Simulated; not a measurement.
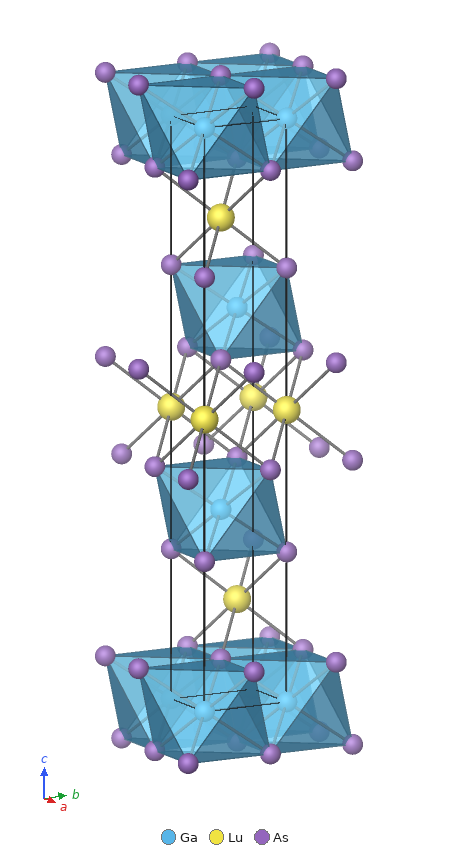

An orthographic polyhedral view of the structure, slightly off an axis. Atoms at the boundary of the conventional unit cell (the box) are drawn once for each face, edge or corner they touch. A few atoms beyond the faces are included.

LuGaAs₂, space group R-3m (No. 166), a = 3.901 Å, b = 3.901 Å, c = 19.268 Å, α = 90.00°, β = 90.00°, γ = 120.00°. It goes back to a structure type filled with these elements by a generator (whether the compound takes this form wasn't checked). Earlier steps of the study may have refined or changed the cell and positions. The program was used for an electronic-structure calculation on it.

This one geometry was computed with an electronic-structure code (DFT, plane waves, PAW) at three levels of theory: r2SCAN, PBE with spin-orbit coupling and PBE. It was relaxed beforehand with r2SCAN.

Which level gives the highest pressure at this volume, and what does that say about its equilibrium volume?

Highest: PBE with spin-orbit coupling (1.8 GPa) and PBE (2.0 GPa), which points to the largest equilibrium volume. Lowest, with the smallest volume: r2SCAN (0.0 GPa). Levels within 0.5 GPa of each other can't be told apart.

How does the band gap change with the level of theory?

All levels give a metal.

Collect the results in a table.

| level | cutoff (eV) | k-mesh of the run's cell | gap (eV) | pressure (GPa) |
| --- | --- | --- | --- | --- |
| r2SCAN | 500 | 8×8×8 | metal | 0.0 |
| PBE with spin-orbit coupling | 420 | 8×8×8 | metal | 1.8 |
| PBE | 420 | 8×8×8 | metal | 2.0 |

Gaps are taken on the k-mesh, the band path or extra points of each run.

Cost: 3 timed runs behind this (inputs of 4 atoms) took 21 s to 2.4 min of wall time each, on 2 threads of Arm Neoverse N1. Of these: PBE band structure, 21 s; r2SCAN single point, 40 s. Launch command: `dft run input.yaml --threads 2 --pin off --max-ram 2211MiB --backend cpu --events-out ev --progress --plain --runs-dir out`. This isn't a like-for-like benchmark. The hosts were shared, and the program was a development build.
